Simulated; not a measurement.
AlPH$_{5}$O$_{2}$F: geometry relaxation (part 2 of 2)

The same run, continued: AlPH$_{5}$O$_{2}$F; RHF/6-31G*. The input holds or restrains some coordinates. It belongs to a series of runs on one base structure; here: pulled along the bonds that form and break, towards end B.

Geometry of the input (Å):
```
Al 0.0000  0.0000  0.0000
F  0.0000  0.0000  2.0400
O  1.5415  0.0000  -0.8900
H  1.8414  -0.9519  -1.0449
O  -1.5415  0.0000  -0.8900
H  -2.0512  -0.8467  -0.6815
P  0.1156  2.4456  0.8135
H  0.6761  2.4854  2.1176
H  0.9270  3.2022  -0.0729
H  0.0566  1.1978  1.9406
```

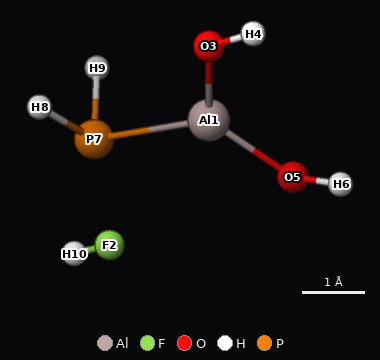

**Figure 1.** The geometry at step 15 of the log (ball-and-stick view, seen at a tilt; atoms are numbered from 1 in the order of the input).

### Trajectory as extended XYZ, continued
```
10
Properties=species:S:1:pos:R:3:forces:R:3 step=5 energy=-22715.69482
Al    0.0238    0.5702   -0.4298    0.0167  -0.6894   0.2104
F    -0.0706   -0.1044    2.3803    0.4920   1.8432  -0.1398
O     1.5380   -0.0732   -0.8584   -0.2373   0.0092   0.1705
H     1.7644   -0.9738   -1.0372   -0.0919   0.1149  -0.0779
O    -1.4850   -0.0522   -0.8662    0.0287  -0.2505   0.0401
H    -1.9419   -0.8465   -0.6375    0.1056   0.0732  -0.1144
P    -0.1122    2.6504    0.5658    0.8956   0.8293   0.5837
H     0.6028    2.4505    1.8228   -0.5092  -0.0487  -0.8240
H     1.0720    3.1004   -0.0637   -0.2316   0.1685   0.0519
H     0.1740    0.8110    2.4562   -0.4686  -2.0496   0.0994
10
Properties=species:S:1:pos:R:3:forces:R:3 step=6 energy=-22715.79648
Al   -0.0206    0.5629   -0.3687    0.1446  -0.4994  -0.0932
F     0.0510   -0.0722    2.4441   -0.0616   0.2720  -0.3375
O     1.4880   -0.1310   -0.6844    0.0829  -0.4259  -0.1178
H     1.6421   -0.9973   -1.0434   -0.0535   0.3395   0.1038
O    -1.4847   -0.0520   -0.9342   -0.1531  -0.2079   0.1367
H    -1.9060   -0.8908   -0.8292    0.0974   0.0918  -0.0929
P    -0.0928    2.6578    0.5827    0.0833   0.9360   0.3063
H     0.6384    2.3844    1.7715   -0.0711   0.1090  -0.2659
H     1.0135    3.2414   -0.0659   -0.0944  -0.1314   0.0097
H     0.2364    0.8292    2.4601    0.0254  -0.4835   0.3507
10
Properties=species:S:1:pos:R:3:forces:R:3 step=7 energy=-22715.85808
Al   -0.0110    0.5882   -0.3430   -0.0461  -0.7106   0.0314
F    -0.1345   -0.0181    2.4709    0.0339   0.1249  -0.2948
O     1.4725   -0.1454   -0.7039    0.0094   0.0772   0.0233
H     1.5783   -0.9574   -1.1716    0.0373  -0.0760  -0.0289
O    -1.4878   -0.0773   -0.8269   -0.0968  -0.1365   0.0255
H    -1.7505   -0.9818   -0.9161    0.0966   0.1910  -0.0332
P    -0.0513    2.6570    0.6636    0.0799   0.8676  -0.0158
H     0.8315    2.3742    1.7320    0.0268   0.0033  -0.1367
H     0.9525    3.2489   -0.1319   -0.1135  -0.0299   0.0999
H     0.1656    0.8439    2.5592   -0.0274  -0.3109   0.3295
10
Properties=species:S:1:pos:R:3:forces:R:3 step=8 energy=-22715.88302
Al   -0.0181    0.5750   -0.3272    0.0358  -0.5611   0.0182
F    -0.1109    0.0169    2.4954    0.0076   0.1233  -0.2371
O     1.4655   -0.1482   -0.7153   -0.0310   0.0028  -0.0079
H     1.5663   -0.9518   -1.2001    0.0458  -0.0301   0.0055
O    -1.4980   -0.0850   -0.8081   -0.0375   0.0324   0.0453
H    -1.7094   -0.9827   -1.0012   -0.0038  -0.0365  -0.0532
P    -0.0403    2.6376    0.6928    0.1000   0.7474   0.0146
H     0.9154    2.3184    1.6849    0.0236   0.0464  -0.1257
H     0.9061    3.2554   -0.1481   -0.0959   0.0051   0.0640
H     0.0890    0.8969    2.6592   -0.0446  -0.3297   0.2764
10
Properties=species:S:1:pos:R:3:forces:R:3 step=9 energy=-22715.88483 accepted=F
Al   -0.0097    0.5644   -0.3034    0.1475  -0.4783  -0.0072
F    -0.1140    0.0064    2.5194    0.0849   1.2996   0.0684
O     1.4651   -0.1660   -0.7207   -0.0813  -0.1247  -0.0955
H     1.5512   -0.9638   -1.2227    0.0420   0.0966   0.0989
O    -1.5021   -0.0842   -0.7642   -0.2914  -1.3367  -0.4756
H    -1.6617   -0.9851   -1.0823    0.2104   1.3023   0.4424
P    -0.0067    2.6155    0.7381    0.6103   0.7478   0.1242
H     1.0910    2.3077    1.6003   -0.2925   0.0778  -0.2923
H     0.8058    3.3256   -0.1851   -0.2937  -0.1598   0.2035
H    -0.0532    0.9118    2.7530   -0.1363  -1.4246  -0.0667
10
Properties=species:S:1:pos:R:3:forces:R:3 step=10 energy=-22715.89887
Al   -0.0106    0.5682   -0.3181    0.0496  -0.5161  -0.0425
F    -0.1395    0.0068    2.5052    0.0539   0.2425  -0.2333
O     1.4708   -0.1538   -0.7194   -0.0602   0.0151   0.0233
H     1.5713   -0.9606   -1.1980    0.0486  -0.0537  -0.0091
O    -1.4974   -0.0821   -0.7935   -0.0217  -0.0318   0.0297
H    -1.6989   -0.9760   -1.0177   -0.0039   0.0138  -0.0381
P    -0.0259    2.6254    0.7112    0.1785   0.7420   0.0939
H     0.9974    2.3179    1.6406   -0.0405   0.0219  -0.1208
H     0.8519    3.2982   -0.1620   -0.1264  -0.0380   0.0413
H     0.0464    0.8884    2.6841   -0.0780  -0.3958   0.2556
10
Properties=species:S:1:pos:R:3:forces:R:3 step=11 energy=-22715.91714
Al   -0.0036    0.5695   -0.3226    0.0355  -0.4916   0.0337
F    -0.1274    0.0113    2.5012    0.0782   0.5771  -0.0765
O     1.4744   -0.1609   -0.7213   -0.0506  -0.1084  -0.0686
H     1.5733   -0.9761   -1.1904    0.0326   0.0714   0.0592
O    -1.4969   -0.0744   -0.7886   -0.0263  -0.1216  -0.0246
H    -1.6880   -0.9628   -1.0471    0.0042   0.0925  -0.0134
P    -0.0114    2.6071    0.7432    0.3370   0.7126   0.0473
H     1.0820    2.2999    1.5953   -0.1146   0.0510  -0.1917
H     0.7825    3.3222   -0.1816   -0.1727  -0.0533   0.1376
H    -0.0194    0.8968    2.7441   -0.1233  -0.7295   0.0971
10
Properties=species:S:1:pos:R:3:forces:R:3 step=13 energy=-22715.95410 accepted=F
Al    0.0335    0.5518   -0.2995    0.0200  -0.4084  -0.0379
F    -0.0994   -0.0042    2.5272   -0.3539   1.8888   0.4949
O     1.4935   -0.2061   -0.7117   -0.0610  -0.0071   0.0003
H     1.5818   -1.0159   -1.1879    0.0349  -0.0326   0.0052
O    -1.4738   -0.0501   -0.7813   -0.0203  -0.0827  -0.0098
H    -1.6743   -0.9178   -1.0956    0.0026   0.0670  -0.0081
P     0.0752    2.5540    0.8297    0.7700   0.7510  -0.0482
H     1.3605    2.3081    1.4052   -0.4077   0.1614  -0.2715
H     0.5437    3.4345   -0.1936   -0.2549  -0.3535   0.4282
H    -0.2752    0.8781    2.8399    0.2704  -1.9839  -0.5531
10
Properties=species:S:1:pos:R:3:forces:R:3 step=14 energy=-22715.96841
Al    0.0225    0.5615   -0.3044    0.0423  -0.5041  -0.0089
F    -0.1248   -0.0191    2.5151   -0.0158   0.8154   0.0177
O     1.4865   -0.1902   -0.7130   -0.0493  -0.0289  -0.0227
H     1.5782   -1.0052   -1.1806    0.0335  -0.0094   0.0154
O    -1.4811   -0.0576   -0.7748   -0.0037  -0.0139   0.0005
H    -1.6792   -0.9306   -1.0728   -0.0050   0.0237  -0.0258
P     0.0547    2.5740    0.8046    0.2993   0.6819   0.0663
H     1.2793    2.3382    1.4706   -0.0790   0.0044  -0.1378
H     0.6174    3.3935   -0.1967   -0.1640  -0.0644   0.1310
H    -0.1880    0.8680    2.7845   -0.0583  -0.9048  -0.0357
10
Properties=species:S:1:pos:R:3:forces:R:3 step=15 energy=-22716.00098
Al    0.0401    0.5575   -0.2977   -0.0042  -0.4695  -0.0355
F    -0.1072   -0.0088    2.5247   -0.0777   0.5881   0.0038
O     1.4956   -0.2049   -0.7157   -0.0438   0.0077   0.0077
H     1.5822   -1.0208   -1.1813    0.0308  -0.0366  -0.0011
O    -1.4699   -0.0459   -0.7699   -0.0063  -0.0181   0.0063
H    -1.6763   -0.9115   -1.0835   -0.0006   0.0216  -0.0253
P     0.0815    2.5587    0.8314    0.3041   0.5853   0.0670
H     1.3509    2.3342    1.4077   -0.0657   0.0661  -0.1189
H     0.5417    3.4159   -0.1893   -0.1302  -0.0629   0.1379
H    -0.2730    0.8581    2.8060   -0.0066  -0.6818  -0.0419
10
Properties=species:S:1:pos:R:3:forces:R:3 step=16 energy=-22716.03716
Al    0.0591    0.5551   -0.2809   -0.0167  -0.4746  -0.0566
F    -0.1235   -0.0409    2.5341   -0.0718   0.4524  -0.0538
O     1.5044   -0.2261   -0.6973   -0.0306   0.0053   0.0077
H     1.5836   -1.0457   -1.1579    0.0272  -0.0309   0.0046
O    -1.4581   -0.0243   -0.7604   -0.0131  -0.0107   0.0030
H    -1.6733   -0.8804   -1.0938    0.0010   0.0247  -0.0193
P     0.1216    2.5467    0.8637    0.3763   0.5798   0.0786
H     1.4512    2.3877    1.3107   -0.1100   0.0412  -0.0712
H     0.4394    3.4403   -0.1786   -0.1555  -0.0666   0.1170
H    -0.3390    0.8199    2.7930   -0.0068  -0.5206  -0.0100
10
Properties=species:S:1:pos:R:3:forces:R:3 step=17 energy=-22716.08474
Al    0.0868    0.5399   -0.2628   -0.0053  -0.4210  -0.0891
F    -0.1396   -0.0474    2.5515   -0.0734   0.2007  -0.0736
O     1.5186   -0.2612   -0.6851   -0.0265  -0.0397   0.0005
H     1.5907   -1.0868   -1.1368    0.0212  -0.0053   0.0216
O    -1.4422    0.0003   -0.7517   -0.0151  -0.0159   0.0048
H    -1.6701   -0.8358   -1.1260    0.0052   0.0404  -0.0017
P     0.2006    2.5133    0.9082    0.2098   0.5774   0.1171
H     1.5807    2.4526    1.1738   -0.0624   0.0443  -0.0558
H     0.2753    3.4642   -0.1260   -0.0748  -0.0870   0.0897
H    -0.4354    0.7932    2.7874    0.0212  -0.2939  -0.0136
10
Properties=species:S:1:pos:R:3:forces:R:3 step=18 energy=-22716.11589
Al    0.1155    0.5516   -0.2397   -0.0037  -0.5925  -0.0992
F    -0.1472   -0.1217    2.5529   -0.0954   0.1924  -0.1594
O     1.5263   -0.3053   -0.6291   -0.0607   0.0184  -0.0149
H     1.5858   -1.1449   -1.0573    0.0023   0.0278   0.0406
O    -1.4267    0.0570   -0.7418    0.0276   0.0254  -0.0003
H    -1.6709   -0.7595   -1.1483    0.0170   0.0497   0.0183
P     0.2629    2.5151    0.9430    0.2148   0.5412   0.0416
H     1.6668    2.5577    1.0273   -0.1167   0.0440  -0.0264
H     0.1213    3.4568   -0.0931   -0.0340  -0.0706   0.1268
H    -0.4683    0.7256    2.7187    0.0489  -0.2359   0.0729
10
Properties=species:S:1:pos:R:3:forces:R:3 step=19 energy=-22716.11126 accepted=F
Al    0.1574    0.5315   -0.2283   -0.1181  -0.6386  -0.1782
F    -0.2686   -0.1755    2.5407   -0.1984   1.4063   0.1704
O     1.5469   -0.3654   -0.6106   -0.0925   0.0653   0.0273
H     1.5916   -1.2118   -1.0273   -0.0113   0.0452   0.0520
O    -1.3992    0.0964   -0.7491    0.0877  -0.0215  -0.0460
H    -1.6650   -0.6977   -1.1884    0.0428   0.1118   0.0731
P     0.3264    2.4885    0.9605    0.4334   0.9268  -0.1703
H     1.7328    2.6765    0.8874   -0.4567  -0.0402  -0.0055
H    -0.0398    3.4604   -0.0151    0.1123  -0.4122   0.3756
H    -0.4169    0.7294    2.7626    0.2008  -1.4428  -0.2984
10
Properties=species:S:1:pos:R:3:forces:R:3 step=20 energy=-22716.13170
Al    0.1353    0.5437   -0.2342   -0.0325  -0.5295  -0.0860
F    -0.1809   -0.1534    2.5463   -0.0634   0.1691  -0.1603
O     1.5344   -0.3355   -0.6070   -0.0322   0.0072  -0.0064
H     1.5871   -1.1833   -1.0186    0.0074   0.0119   0.0289
O    -1.4122    0.0948   -0.7575    0.0108   0.0026  -0.0096
H    -1.6745   -0.7148   -1.1657    0.0035   0.0307   0.0081
P     0.2911    2.5037    0.9506    0.1788   0.5379   0.0885
H     1.6917    2.6183    0.9551   -0.0890   0.0360  -0.0232
H     0.0338    3.4464   -0.0597   -0.0143  -0.0574   0.0979
H    -0.4402    0.7123    2.7231    0.0309  -0.2085   0.0619
10
Properties=species:S:1:pos:R:3:forces:R:3 step=21 energy=-22716.14288
Al    0.1513    0.5349   -0.2327   -0.0702  -0.4714  -0.0906
F    -0.2403   -0.1850    2.5339   -0.0639   0.4334  -0.1027
O     1.5423   -0.3591   -0.5929   -0.0101  -0.0181  -0.0011
H     1.5908   -1.2152   -0.9873    0.0102   0.0083   0.0243
O    -1.4005    0.1188   -0.7687    0.0229  -0.0002  -0.0125
H    -1.6778   -0.6871   -1.1738   -0.0032   0.0219   0.0056
P     0.3244    2.4928    0.9536    0.1924   0.6106   0.1018
H     1.7162    2.6830    0.8888   -0.1278  -0.0106  -0.0281
H    -0.0375    3.4446   -0.0175    0.0002  -0.1148   0.1165
H    -0.4034    0.7047    2.7292    0.0496  -0.4591  -0.0131
10
Properties=species:S:1:pos:R:3:forces:R:3 step=22 energy=-22716.16067
Al    0.1681    0.5353   -0.2323   -0.0853  -0.4623  -0.0641
F    -0.2885   -0.2113    2.5157   -0.0028   0.1613  -0.1505
O     1.5483   -0.3910   -0.5504   -0.0210  -0.0075  -0.0003
H     1.5918   -1.2596   -0.9166    0.0073   0.0083   0.0148
O    -1.3815    0.1656   -0.8065    0.0303  -0.0040  -0.0067
H    -1.6817   -0.6377   -1.2004    0.0011   0.0200   0.0042
P     0.3773    2.4813    0.9699    0.1089   0.4985   0.1368
H     1.7360    2.7531    0.7577   -0.0306   0.0048  -0.0105
H    -0.1462    3.4154    0.0647   -0.0076  -0.0271   0.0411
H    -0.3580    0.6814    2.7307   -0.0004  -0.1920   0.0352
10
Properties=species:S:1:pos:R:3:forces:R:3 step=23 energy=-22716.16790
Al    0.1866    0.5252   -0.2218   -0.0980  -0.4034  -0.1386
F    -0.3480   -0.2232    2.5107    0.0127   0.0101  -0.2076
O     1.5521   -0.4297   -0.5137   -0.0093   0.0625   0.0626
H     1.5894   -1.3064   -0.8571    0.0072  -0.0612  -0.0195
O    -1.3526    0.2068   -0.8462   -0.0012   0.0285   0.0377
H    -1.6737   -0.5877   -1.2379   -0.0258  -0.0503  -0.0286
P     0.4357    2.4679    0.9760    0.1004   0.4078   0.2764
H     1.7372    2.8220    0.6083    0.0455   0.0343  -0.0022
H    -0.2514    3.3903    0.1822   -0.0359   0.0008  -0.0636
H    -0.3099    0.6673    2.7320    0.0044  -0.0291   0.0833
```

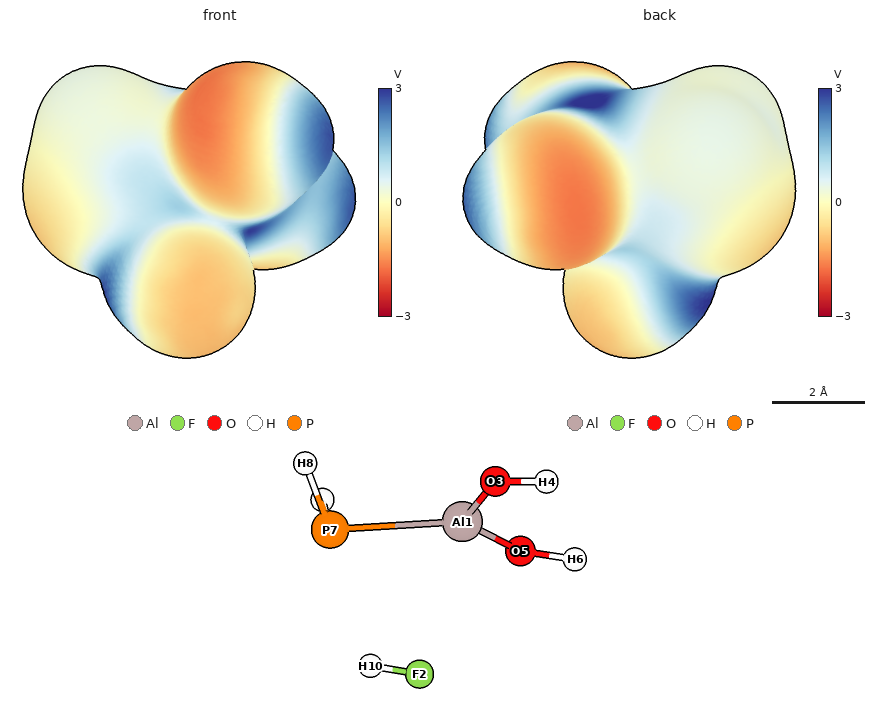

**Figure 2.** The electrostatic potential painted on the density surface at 0.002 e/bohr³, seen at a tilt and from behind; red is negative and blue positive. The bare structure is drawn below in the same view.

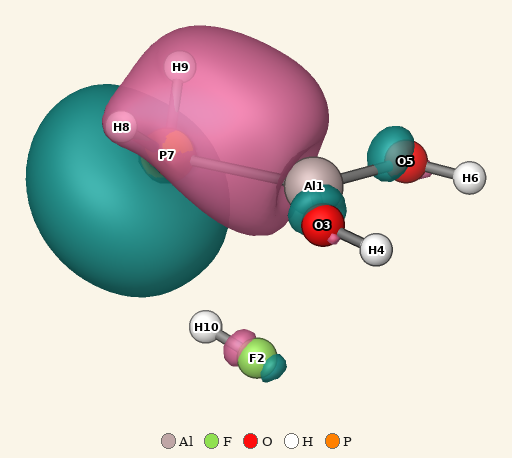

**Figure 3.** The HOMO at ±0.08 Å⁻³ᐟ² (teal and pink are the two phases), seen at a tilt. Its energy is −9.70 eV.

The run behind this (10 atoms in its input) took 53 s (wall time) on one thread of Arm Neoverse V2, with a peak memory of 0.18 GiB. The command was `dft run input.yaml --threads 1 --pin off --max-ram 2048MiB --backend cpu --events-out ev --progress --plain --runs-dir out`. The host was shared with other jobs. The program was a development build.
